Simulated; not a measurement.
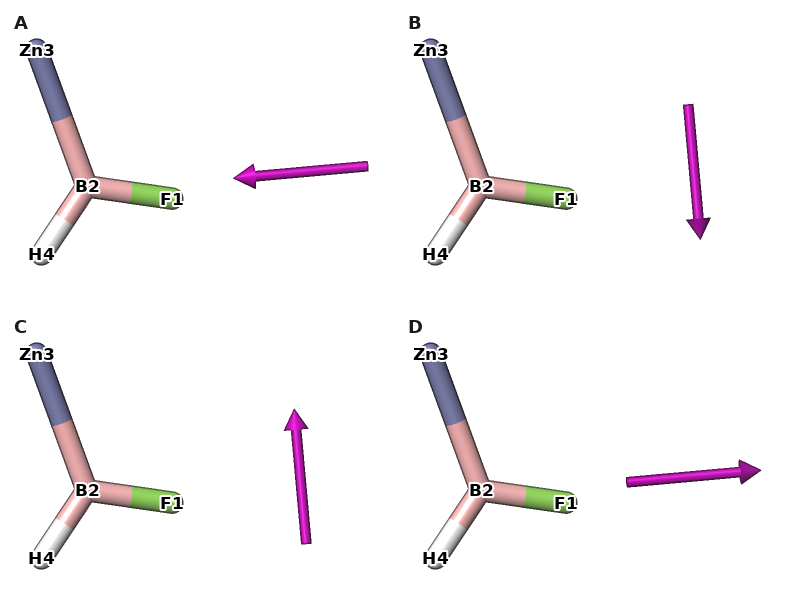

The same molecule four times, each with an arrow. State: neutral, doublet. The computed structure is the end point of a PBE-D4/def2-SVP optimisation. No frequency run is at hand to confirm it as a minimum. Level of theory: UKS PBE-D4/def2-SVP.

> Which arrow points along the dipole moment, from the negative to the positive end?

A. The dipole moment is 0.30 D; it points from the side of F1 to the side of H4 (the outermost atoms at the two ends).

Timing: the run behind this (4 atoms in its input) took 21 s on 2 threads of Arm Neoverse V1. The host was shared with other jobs. The program was a development build.
